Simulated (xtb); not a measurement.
Run report: C2H4AlN, frequency calculation (part 1 of 2)

C2H4AlN, computed with GFN2-xTB (xtb 6.7.1).

The geometry was optimised with GFN2-xTB.

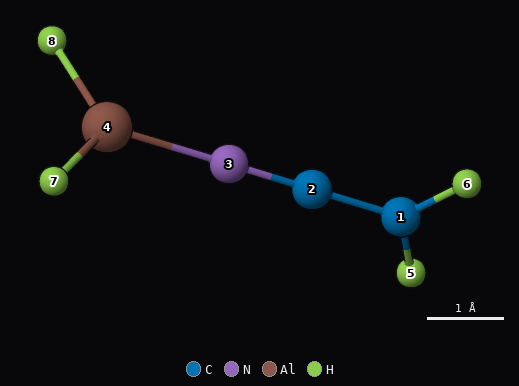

**Figure 1.** The structure as given in the input (ball-and-stick view, seen at a tilt; atoms are numbered from 1 in the order of the input). Sticks mark near contacts.

## Input file (coord)
```
$coord
     -0.386297814396      3.937773503973      0.815738076217  c
     -0.148267911738      1.552958031956      0.325051790697  c
      0.074530798355     -0.679469925370     -0.134548500073  n
      0.387922978863     -3.947392209947     -0.817438829729  al
     -2.010479623989      4.980392098712      0.192638681144  h
      1.032754224369      4.942427500869      1.859755068289  h
      1.705326649385     -4.833957221315     -3.255336708587  h
     -0.655527095371     -5.952750676139      1.014140422042  h
$end
```

## File detailed.inp
```
$hess
   sccacc=100
$end
```

Launched with:
```bash
xtb coord -u 0 --hess --gfn 2 -I detailed.inp -P 1 | tee out.txt
```

## What the program printed
```
* xtb version 6.7.1
   ID    Z sym.   atoms
    1    6 c      1, 2
    2    7 n      3
    3   13 al     4
    4    1 h      5-8

           -------------------------------------------------
          |                Calculation Setup                |
           -------------------------------------------------

          program call               : xtb coord -u 0 --hess --gfn 2 -I detailed.inp -P 1
          coordinate file            : coord
          omp threads                :                     1

           -------------------------------------------------
          |                 G F N 2 - x T B                 |
           -------------------------------------------------

      * Hamiltonian:
        H0-scaling (s, p, d)           1.850000    2.230000    2.230000
        zeta-weighting                 0.500000
      * Dispersion:
        s8                             2.700000
        a1                             0.520000
        a2                             5.000000
        s9                             5.000000
      * Repulsion:
        kExp                           1.500000    1.000000
        rExp                           1.000000
      * Coulomb:
        alpha                          2.000000
        third order                    shell-resolved
        anisotropic                    true
        a3                             3.000000
        a5                             4.000000
        cn-shift                       1.200000
        cn-exp                         4.000000
        max-rad                        5.000000

          ...................................................
          :                      SETUP                      :
          :.................................................:
          :  # basis functions                  26          :
          :  # atomic orbitals                  25          :
          :  # shells                           13          :
          :  # electrons                        20          :
          :  max. iterations                   250          :
          :  Hamiltonian                  GFN2-xTB          :
          :  restarted?                      false          :
          :  GBSA solvation                  false          :
          :  PC potential                    false          :
          :  electronic temp.          300.0000000     K    :
          :  accuracy                    1.0000000          :
          :  -> integral cutoff          0.2500000E+02      :
          :  -> integral neglect         0.1000000E-07      :
          :  -> SCF convergence          0.1000000E-05 Eh   :
          :  -> wf. convergence          0.1000000E-03 e    :
          :  Broyden damping             0.4000000          :
          :  net charge                          0          :
          :  unpaired electrons                  0          :
          ...................................................

 iter      E             dE          RMSdq      gap      omega  full diag
   1    -10.3740491 -0.103740E+02  0.239E+01    2.54       0.0  T
   2    -10.4458785 -0.718294E-01  0.121E+01    2.61       1.0  T
   3    -10.4207073  0.251713E-01  0.784E+00    3.46       1.0  T
   4    -10.4763699 -0.556626E-01  0.153E+00    2.79       1.0  T
   5    -10.4824724 -0.610249E-02  0.602E-01    3.06       1.0  T
   6    -10.4829959 -0.523515E-03  0.314E-01    2.96       1.0  T
   7    -10.4830752 -0.792758E-04  0.943E-02    2.97       1.0  T
   8    -10.4830865 -0.113732E-04  0.463E-02    2.97       1.0  T
   9    -10.4830902 -0.370425E-05  0.217E-02    2.97       1.6  T
  10    -10.4830914 -0.113757E-05  0.843E-03    2.97       4.2  T
  11    -10.4830915 -0.144783E-06  0.204E-03    2.97      17.3  T
  12    -10.4830915 -0.325564E-08  0.521E-04    2.97      67.8  T
  13    -10.4830915 -0.326990E-09  0.541E-05    2.97     653.4  T

   *** convergence criteria satisfied after 13 iterations ***

         #    Occupation            Energy/Eh            Energy/eV
      -------------------------------------------------------------
         1        2.0000           -0.6457851             -17.5727
       ...           ...                  ...                  ...
         4        2.0000           -0.5114531             -13.9173
         5        2.0000           -0.5017804             -13.6541
         6        2.0000           -0.4889848             -13.3060
         7        2.0000           -0.4519919             -12.2993
         8        2.0000           -0.4483135             -12.1992
         9        2.0000           -0.4084363             -11.1141
        10        2.0000           -0.3626573              -9.8684 (HOMO)
        11                         -0.2533898              -6.8951 (LUMO)
        12                         -0.2173373              -5.9140
        13                         -0.1864768              -5.0743
        14                         -0.1781819              -4.8486
        15                         -0.1729521              -4.7063
       ...                                ...                  ...
        25                          1.1711083              31.8675
      -------------------------------------------------------------
                  HL-Gap            0.1092676 Eh            2.9733 eV
             Fermi-level           -0.3080235 Eh           -8.3817 eV

 SCC (total)                   0 d,  0 h,  0 min,  0.007 sec
 SCC setup                      ...        0 min,  0.000 sec (  1.392%)
 Dispersion                     ...        0 min,  0.000 sec (  2.218%)
 classical contributions        ...        0 min,  0.000 sec (  0.241%)
 integral evaluation            ...        0 min,  0.001 sec ( 16.893%)
 iterations                     ...        0 min,  0.004 sec ( 51.691%)
 molecular gradient             ...        0 min,  0.002 sec ( 25.615%)
 printout                       ...        0 min,  0.000 sec (  1.759%)

         :::::::::::::::::::::::::::::::::::::::::::::::::::::
         ::                     SUMMARY                     ::
         :::::::::::::::::::::::::::::::::::::::::::::::::::::
         :: total energy             -10.289642783808 Eh    ::
         :: gradient norm              0.000064613950 Eh/a0 ::
         :: HOMO-LUMO gap              2.973321728141 eV    ::
         ::.................................................::
         :: SCC energy               -10.483094436562 Eh    ::
         :: -> isotropic ES            0.033189773162 Eh    ::
         :: -> anisotropic ES          0.007786527305 Eh    ::
         :: -> anisotropic XC          0.002121869351 Eh    ::
         :: -> dispersion             -0.003528585798 Eh    ::
         :: repulsion energy           0.193451652755 Eh    ::
         :: add. restraining           0.000000000000 Eh    ::
         :: total charge              -0.000000000000 e     ::
         :::::::::::::::::::::::::::::::::::::::::::::::::::::

           -------------------------------------------------
          |                Numerical Hessian                |
           -------------------------------------------------
step length          :   0.00500
SCC accuracy         : 100.00000
Hessian scale factor :   1.00000
frozen atoms in %    :   0.00000    0
RMS gradient         :   0.00006
estimated CPU  time      0.00 min

writing file <hessian>.

 projected vibrational frequencies (cm⁻¹)
eigval :       -0.00    -0.00    -0.00     0.00     0.00     0.00
eigval :      101.58   105.36   145.70   357.24   384.43   417.06
eigval :      552.36   658.71   672.48   828.02   881.51  1249.14
eigval :     1415.14  1813.36  1823.52  2193.70  3117.49  3141.58
           -------------------------------------------------
          |                Property Printout                |
           -------------------------------------------------

    * Orbital Energies and Occupations

         #    Occupation            Energy/Eh            Energy/eV
      -------------------------------------------------------------
         1        2.0000           -0.6457855             -17.5727
         2        2.0000           -0.6069742             -16.5166
         3        2.0000           -0.5344617             -14.5434
         4        2.0000           -0.5114533             -13.9174
         5        2.0000           -0.5017803             -13.6541
         6        2.0000           -0.4889851             -13.3060
         7        2.0000           -0.4519921             -12.2993
         8        2.0000           -0.4483135             -12.1992
         9        2.0000           -0.4084360             -11.1141
        10        2.0000           -0.3626575              -9.8684 (HOMO)
        11                         -0.2533899              -6.8951 (LUMO)
        12                         -0.2173367              -5.9140
        13                         -0.1864763              -5.0743
        14                         -0.1781820              -4.8486
        15                         -0.1729516              -4.7063
        16                         -0.1318357              -3.5874
        17                         -0.0513166              -1.3964
        18                         -0.0127513              -0.3470
        19                          0.1355498               3.6885
        20                          0.2827704               7.6946
        21                          0.3376271               9.1873
       ...                                ...                  ...
        25                          1.1711081              31.8675
      -------------------------------------------------------------
                  HL-Gap            0.1092677 Eh            2.9733 eV
             Fermi-level           -0.3080237 Eh           -8.3818 eV

     #   Z          covCN         q      C6AA      α(0)
     1   6 c        2.834    -0.172    32.463     9.337
     2   6 c        1.909     0.136    27.793     8.514
     3   7 n        1.695    -0.225    26.631     7.628
     4  13 al       2.567     0.372    94.445    19.892
     5   1 h        0.926     0.076     2.019     2.222
     6   1 h        0.926     0.076     2.018     2.222
     7   1 h        0.883    -0.131     6.822     4.088
     8   1 h        0.883    -0.131     6.821     4.088

 Mol. C6AA /au·bohr⁶  :       1127.454652
 Mol. C8AA /au·bohr⁸  :      41613.542590
 Mol. α(0) /au        :         57.990540

Wiberg/Mayer (AO) data.
largest (>0.10) Wiberg bond orders for each atom

 ---------------------------------------------------------------------------
     #   Z sym  total        # sym  WBO       # sym  WBO       # sym  WBO
 ---------------------------------------------------------------------------
     1   6 c    3.925 --     2 c    1.795     6 h    0.923     5 h    0.923
                             3 n    0.181     4 al   0.102
     2   6 c    3.914 --     3 n    1.978     1 c    1.795
     3   7 n    3.478 --     2 c    1.978     4 al   1.188     1 c    0.181
     4  13 al   3.199 --     3 n    1.188     8 h    0.905     7 h    0.905
                             1 c    0.102
     5   1 h    0.994 --     1 c    0.923
     6   1 h    0.994 --     1 c    0.923
     7   1 h    0.983 --     4 al   0.905
     8   1 h    0.983 --     4 al   0.905
 ---------------------------------------------------------------------------

Topologies differ in total number of bonds
Writing topology from bond orders to xtbtopo.mol
```

The xtb run behind this (8 atoms in its input) took 0.21 s on one thread of Intel Xeon at 2.7 GHz. The host was shared with other jobs, which can slow a run.
